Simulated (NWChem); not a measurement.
# Single-point calculation of C$_{2}$H$_{6}$F$_{2}$Ge

C$_{2}$H$_{6}$F$_{2}$Ge, computed with B3LYP/cc-pVDZ, RKS, dispersion D3(0) (NWChem 7.3.0).

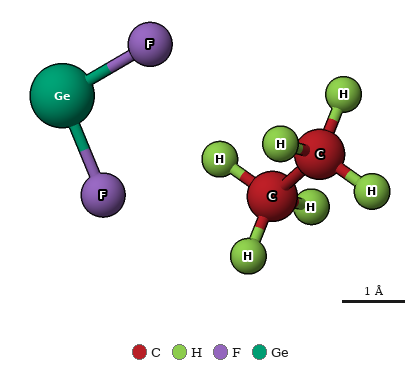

**Figure 1.** The input geometry (ball-and-stick view, seen at a tilt). Sticks mark near contacts. Bond lengths as drawn: C–C 1.52 Å, C–H 1.09 Å and F–Ge 1.74 Å.

### The input
```
start test
memory 2200 mb

geometry units atomic noautosym nocenter noautoz
  C  -0.61756250  0.24982179 -1.27084082
  C   0.61756250 -0.24982179  1.27084082
  H   0.13322569 -1.00079896 -2.73235500
  H  -2.65903363 -0.04856596 -1.18863773
  H  -0.29971056  2.19246025 -1.89426147
  H  -0.13303672  1.00079896  2.73235500
  H   2.65903363  0.04837699  1.18844876
  H   0.29952159 -2.19227128  1.89445044
  F  -5.26160224 -1.26515274 -4.03375269
  Ge -7.85683872 -1.43689105 -2.00730488
  F  -6.34749557 -0.30740175  0.69789476
end

basis "ao basis" spherical bse
  * library cc-pVDZ
end

dft
  xc b3lyp
  disp vdw 3
  grid fine
  convergence energy 1e-08
  maxiter 100
  mulliken
  print low
end

task dft energy
```

Command:
```bash
nwchem test.nw > test.out
```

### The program's output
```
Northwest Computational Chemistry Package (NWChem) 7.3.0
             --------------------------------------------------------

           Job information
           ---------------

    nwchem branch   = 7.3.0
    use scalapack   = T
    input           = test.nw
    prefix          = test.
    data base       = ./test.db
    status          = startup
    nproc           =        1

           Memory information
           ------------------

    heap     =     72089600 doubles =      550.0 Mbytes
    stack    =     72089597 doubles =      550.0 Mbytes
    global   =    144179200 doubles =     1100.0 Mbytes (distinct from heap & stack)
    total    =    288358397 doubles =     2200.0 Mbytes
    verify   = yes
    hardfail = no

           Directory information
           ---------------------

  0 permanent = .
  0 scratch   = .

                                NWChem Input Module
                                -------------------

                             Geometry "geometry" -> ""
                             -------------------------

 Output coordinates in a.u. (scale by  1.000000000 to convert to a.u.)

  No.       Tag          Charge          X              Y              Z
 ---- ---------------- ---------- -------------- -------------- --------------
    1 C                    6.0000    -0.61756250     0.24982179    -1.27084082
    2 C                    6.0000     0.61756250    -0.24982179     1.27084082
    3 H                    1.0000     0.13322569    -1.00079896    -2.73235500
    4 H                    1.0000    -2.65903363    -0.04856596    -1.18863773
    5 H                    1.0000    -0.29971056     2.19246025    -1.89426147
    6 H                    1.0000    -0.13303672     1.00079896     2.73235500
    7 H                    1.0000     2.65903363     0.04837699     1.18844876
    8 H                    1.0000     0.29952159    -2.19227128     1.89445044
    9 F                    9.0000    -5.26160224    -1.26515274    -4.03375269
   10 Ge                  32.0000    -7.85683872    -1.43689105    -2.00730488
   11 F                    9.0000    -6.34749557    -0.30740175     0.69789476

      Atomic Mass
      -----------

      C                 12.000000
      H                  1.007825
      F                 18.998400
      Ge                73.921900

 Effective nuclear repulsion energy (a.u.)     353.1494992262

            Nuclear Dipole moment (a.u.)
            ----------------------------
        X                 Y               Z
 ---------------- ---------------- ----------------
  -355.9007193300   -60.1335040100   -94.2564775300

            XYZ format geometry
            -------------------
    11
 geometry
 C                    -0.32680002     0.13220001    -0.67250005
 C                     0.32680002    -0.13220001     0.67250005
 H                     0.07050000    -0.52960004    -1.44590010
 H                    -1.40710010    -0.02570000    -0.62900004
 H                    -0.15860001     1.16020008    -1.00240007
 H                    -0.07040001     0.52960004     1.44590010
 H                     1.40710010     0.02560000     0.62890005
 H                     0.15850001    -1.16010009     1.00250007
 F                    -2.78432020    -0.66949005    -2.13457015
 Ge                   -4.15766030    -0.76037005    -1.06222007
 F                    -3.35895024    -0.16267001     0.36931003

 ==============================================================================
                                internuclear distances
 ------------------------------------------------------------------------------
       center one      |      center two      | atomic units |       a.u.
 ------------------------------------------------------------------------------
    2 C                |   1 C                |     2.86973  |     2.86973
    3 H                |   1 C                |     2.06489  |     2.06489
    4 H                |   1 C                |     2.06480  |     2.06480
    5 H                |   1 C                |     2.06483  |     2.06483
    6 H                |   2 C                |     2.06482  |     2.06482
    7 H                |   2 C                |     2.06478  |     2.06478
    8 H                |   2 C                |     2.06474  |     2.06474
   10 Ge               |   9 F                |     3.29716  |     3.29716
   11 F                |  10 Ge               |     3.29727  |     3.29727
 ------------------------------------------------------------------------------
                         number of included internuclear distances:          9
 ==============================================================================

 ==============================================================================
                                 internuclear angles
 ------------------------------------------------------------------------------
        center 1       |       center 2       |       center 3       |  degrees
 ------------------------------------------------------------------------------
    2 C                |   1 C                |   3 H                |   111.40
    2 C                |   1 C                |   4 H                |   111.41
    2 C                |   1 C                |   5 H                |   111.41
    3 H                |   1 C                |   4 H                |   107.47
    3 H                |   1 C                |   5 H                |   107.47
    4 H                |   1 C                |   5 H                |   107.47
    1 C                |   2 C                |   6 H                |   111.41
    1 C                |   2 C                |   7 H                |   111.41
    1 C                |   2 C                |   8 H                |   111.41
    6 H                |   2 C                |   7 H                |   107.47
    6 H                |   2 C                |   8 H                |   107.46
    7 H                |   2 C                |   8 H                |   107.47
    9 F                |  10 Ge               |  11 F                |    97.24
 ------------------------------------------------------------------------------
                            number of included internuclear angles:         13
 ==============================================================================

 Summary of "ao basis" -> "" (spherical)
 ------------------------------------------------------------------------------
       Tag                 Description            Shells   Functions and Types
 ---------------- ------------------------------  ------  ---------------------
 *                          cc-pVDZ                   on all atoms

                                 NWChem DFT Module
                                 -----------------

                      Basis "ao basis" -> "ao basis" (spherical)
                      -----
  [basis functions not shown]

 Summary of "ao basis" -> "ao basis" (spherical)
 ------------------------------------------------------------------------------
       Tag                 Description            Shells   Functions and Types
 ---------------- ------------------------------  ------  ---------------------
 C                          cc-pVDZ                  6       14   3s2p1d
 H                          cc-pVDZ                  3        5   2s1p
 F                          cc-pVDZ                  6       14   3s2p1d
 Ge                         cc-pVDZ                 11       27   5s4p2d

  Caching 1-el integrals
   Time after variat. SCF:      3.9

     ---------------------------------------------
      Total Density - Mulliken Population Analysis
     ---------------------------------------------

    Atom       Charge   Shell Charges
 -----------   ------   -------------------------------------------------------
    1 C    6     6.33   2.00  0.72  0.45  2.06  1.04  0.04
    2 C    6     6.29   2.00  0.72  0.45  2.05  1.03  0.04
    3 H    1     0.90   0.68  0.19  0.03
    4 H    1     0.89   0.68  0.18  0.03
    5 H    1     0.90   0.68  0.19  0.03
    6 H    1     0.90   0.68  0.19  0.03
    7 H    1     0.90   0.68  0.19  0.03
    8 H    1     0.90   0.68  0.19  0.03
    9 F    9     9.67   2.00  0.92  1.02  3.52  2.20  0.00
   10 Ge  32    30.64   2.00  2.00  2.01  1.00  0.89  6.00  6.00  0.43  0.21  9.96  0.14
   11 F    9     9.66   2.00  0.92  1.02  3.52  2.20  0.00
   Time prior to 1st pass:      3.9

           Memory utilization after 1st SCF pass:
           Heap Space remaining (MW):       35.13            35126224
          Stack Space remaining (MW):       72.09            72088716

   convergence    iter        energy       DeltaE   RMS-Dens  Diis-err    time
 ---------------- ----- ----------------- --------- --------- ---------  ------
 d= 0,ls=0.0,diis     1  -2356.4851750887 -2.71D+03  1.46D-02  1.04D+00    11.6
 d= 0,ls=0.0,diis     2  -2356.2117766535  2.73D-01  8.16D-03  4.33D+00    18.8
 d= 0,ls=0.0,diis     3  -2356.6121963880 -4.00D-01  6.18D-04  1.35D-02    26.0
 d= 0,ls=0.0,diis     4  -2356.6130454692 -8.49D-04  2.92D-04  1.73D-03    33.3
 d= 0,ls=0.0,diis     5  -2356.6132139910 -1.69D-04  9.58D-05  3.64D-04    40.8
  Resetting Diis
 d= 0,ls=0.0,diis     6  -2356.6132574377 -4.34D-05  2.23D-05  1.87D-05    48.4
 d= 0,ls=0.0,diis     7  -2356.6132587991 -1.36D-06  1.88D-05  2.85D-06    56.0
 d= 0,ls=0.0,diis     8  -2356.6132581070  6.92D-07  1.25D-05  1.09D-05    63.5
 d= 0,ls=0.0,diis     9  -2356.6132590528 -9.46D-07  9.51D-07  2.90D-08    71.1
 d= 0,ls=0.0,diis    10  -2356.6132590561 -3.30D-09  1.98D-07  1.23D-09    78.6

         Total DFT energy =    -2356.613259056084
      One electron energy =    -3982.697895316436
           Coulomb energy =     1386.111859432724
    Exchange-Corr. energy =     -113.171164598065
 Nuclear repulsion energy =      353.149499226209

    Dispersion correction =       -0.005557800515

 Numeric. integr. density =       68.000000002158

     Total iterative time =     74.7s

     ---------------------------------------------
      Total Density - Mulliken Population Analysis
     ---------------------------------------------

    Atom       Charge   Shell Charges
 -----------   ------   -------------------------------------------------------
    1 C    6     6.08   2.01  0.66  0.38  2.13  0.85  0.05
    2 C    6     6.05   2.01  0.66  0.36  2.12  0.84  0.05
    3 H    1     0.99   0.75  0.21  0.03
    4 H    1     0.97   0.74  0.19  0.03
    5 H    1     1.00   0.75  0.21  0.03
    6 H    1     0.99   0.75  0.21  0.03
    7 H    1     0.99   0.75  0.21  0.03
    8 H    1     0.99   0.75  0.21  0.03
    9 F    9     9.35   2.01  0.89  1.04  3.32  2.10  0.00
   10 Ge  32    31.24   2.00  2.00  2.01  1.17  0.67  6.00  6.01  0.82  0.34  9.92  0.30
   11 F    9     9.35   2.01  0.89  1.04  3.32  2.10  0.00

     -------------------------------------------
      Total Density - Lowdin Population Analysis
     -------------------------------------------

    Atom       Charge   Shell Charges
 -----------   ------   -------------------------------------------------------
    1 C    6     6.08   1.88  0.55  0.37  1.90  1.24  0.15
    2 C    6     6.08   1.88  0.55  0.37  1.89  1.24  0.15
    3 H    1     0.98   0.63  0.27  0.08
    4 H    1     0.99   0.62  0.28  0.09
    5 H    1     0.98   0.63  0.27  0.08
    6 H    1     0.98   0.63  0.27  0.08
    7 H    1     0.98   0.63  0.27  0.08
    8 H    1     0.98   0.63  0.27  0.08
    9 F    9     9.18   1.92  0.95  0.90  3.20  2.21  0.00
   10 Ge  32    31.59   2.00  1.99  1.84  1.09  0.86  6.00  5.92  0.89  0.57  9.79  0.65
   11 F    9     9.19   1.92  0.95  0.90  3.20  2.21  0.00

 Task  times  cpu:       78.6s     wall:       78.6s
 Total times  cpu:       78.6s     wall:       78.6s
```

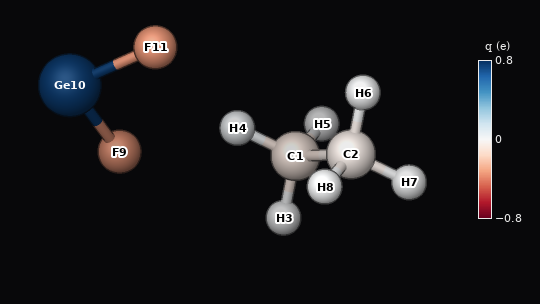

**Figure 2.** Mulliken charges, as the colour of each atom (ball-and-stick view, seen at a tilt; atoms are numbered from 1 in the order of the input). By element: C −0.08 to −0.05, H 0.00 to +0.03, F −0.35 and Ge +0.76 e.

### Summary

- outcome: converged
- total energy: −2356.613259 hartree
- dispersion energy: −0.005558 hartree
- hardware: 1 thread of Intel Xeon @ 2.90GHz (Ice Lake), 16 GiB of memory available, shared host
- wall time: 80 s
- peak memory: 0.13 GiB
